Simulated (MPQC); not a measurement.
# OH− (hydroxide): UHF/6-311++G(2d,2p)

Aim: the vertical singlet–triplet gap of OH− (hydroxide) at UHF/6-311++G(2d,2p), from 2 runs. 

The calculation is run with MPQC 2.3.1.

## (1) The molecule

OH−: 2 atoms, total charge -1, spin state singlet. SMILES: `[OH-]`. The shape is that of a PBE0-D4/def2-TZVPD optimisation.

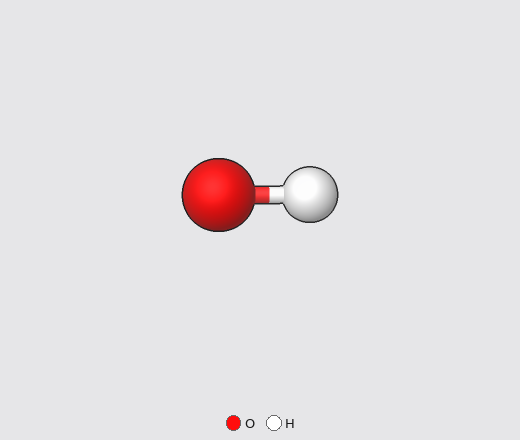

Viewed from a chosen angle; oxygen red, hydrogen white.

## (2) Energy and forces at UHF/6-311++G(2d,2p)

The input, job.in:

```
% emacs should use -*- KeyVal -*- mode
molecule<Molecule>: (
   symmetry = c1
   unit = bohr
   { atoms geometry } = {
      O  [ 0.77818922 -0.24906590 0.40156680 ]
      H  [ -0.77818922 0.24906590 -0.40156680 ]
   }
)
basis<GaussianBasisSet>: (
   name = "6-311++G(2d,2p)"
   molecule = $:molecule
   puream = yes
)
mpqc: (
   checkpoint = no
   savestate = no
   restart = no
   do_energy = yes
   do_gradient = yes
   optimize = no
   mole<UHF>: (
      molecule = $:molecule
      basis = $:basis
      total_charge = -1
      multiplicity = 1
      memory = 1000000000
      print_evals = yes
      print_npa = yes
      maxiter = 100
      guess_wavefunction<UHF>: (
         molecule = $:molecule
         total_charge = -1
         multiplicity = 1
         memory = 1000000000
         value_accuracy = 1e-3
         basis<GaussianBasisSet>: (
            name = "STO-2G"
            molecule = $:molecule
         )
      )
   )
)
```

Started as:

```bash
$ mpqc -o job.out job.in
```

The log of the run, shortened:

```text
MPQC: Massively Parallel Quantum Chemistry
[...]
      USCF::init: total charge = -1
[...]
      iter     1 energy =  -71.3952807733 delta = 9.28177e-01
[...]
  <S^2>      = -0.000000
  total scf energy =  -75.4071825585
[...]
Value of the MolecularEnergy:  -75.4071825585
  Gradient of the MolecularEnergy:
      1    0.0188067201
      2   -0.0060192464
      3    0.0097047790
      4   -0.0188067201
      5    0.0060192464
      6   -0.0097047790
  Function Parameters:
    value_accuracy    = 9.269573e-09 (1.000000e-08) (computed)
    gradient_accuracy = 9.269573e-07 (1.000000e-06) (computed)
    hessian_accuracy  = 0.000000e+00 (1.000000e-04)
[...]
      symmetry = c1
[...]
      nbasis = 37
[...]
    nalpha = 5
    nbeta = 5
[...]
```

Wall time 0.28 s (1 thread of Arm Neoverse V1, shared host).

## (3) The triplet

The input, input.in:

```
% emacs should use -*- KeyVal -*- mode
molecule<Molecule>: (
  symmetry = c1
  unit = bohr
  { atoms geometry } = {
    O  [ 0.77818922    -0.24906590     0.40156680 ]
    H  [ -0.77818922     0.24906590    -0.40156680 ]
  }
)
basis<GaussianBasisSet>: (
  name = "6-311++G(2d,2p)"
  molecule = $:molecule
  puream = yes
)
mpqc: (
  checkpoint = no
  savestate = no
  restart = no
  do_energy = yes
  do_gradient = yes
  optimize = no
  mole<UHF>: (
    molecule = $:molecule
    basis = $:basis
    total_charge = -1
    multiplicity = 3
    memory = 1000000000
    print_evals = yes
    print_npa = yes
    maxiter = 100
    guess_wavefunction<UHF>: (
      molecule = $:molecule
      total_charge = -1
      multiplicity = 3
      memory = 1000000000
      value_accuracy = 1e-3
      basis<GaussianBasisSet>: (
        name = "STO-2G"
        molecule = $:molecule
      )
    )
  )
)
```

Started as:

```bash
$ mpqc input.in > input.out
```

The log of the run, shortened:

```text
MPQC: Massively Parallel Quantum Chemistry
[...]
      USCF::init: total charge = -1
[...]
      iter     1 energy =  -70.7800486667 delta = 1.00728e+00
[...]
  <S^2>      = 2.008410
  total scf energy =  -75.2200155376
[...]
Value of the MolecularEnergy:  -75.2200155376
  Gradient of the MolecularEnergy:
      1   -0.0510152699
      2    0.0163278598
      3   -0.0263252676
      4    0.0510152699
      5   -0.0163278598
      6    0.0263252676
  Function Parameters:
    value_accuracy    = 4.610792e-09 (1.000000e-08) (computed)
    gradient_accuracy = 4.610792e-07 (1.000000e-06) (computed)
    hessian_accuracy  = 0.000000e+00 (1.000000e-04)
[...]
      symmetry = c1
[...]
      nbasis = 37
[...]
    nalpha = 6
    nbeta = 4
[...]
```

Run time: 0.38 s. Hardware: 1 thread of Arm Neoverse V1, shared host.

## (4) What came out

Level: UHF/6-311++G(2d,2p).

| quantity | value |
| --- | --- |
| singlet: total energy | -75.40718 Eh |
| singlet: largest force on an atom | 1.131 eV/Å |
| triplet: total energy | -75.22002 Eh |
| triplet: ⟨S²⟩ | 2.008 |
| triplet: largest force on an atom | 3.069 eV/Å |
| vertical energy of the triplet above the singlet | 5.093 eV |

What this shows: At this shape the triplet lies 5.09 eV (117 kcal/mol) above the singlet. For an anion a state so high probably lies above electron detachment. The largest force (singlet) is 1.13 eV/Å: the shape isn't a stationary point for this species at this level.
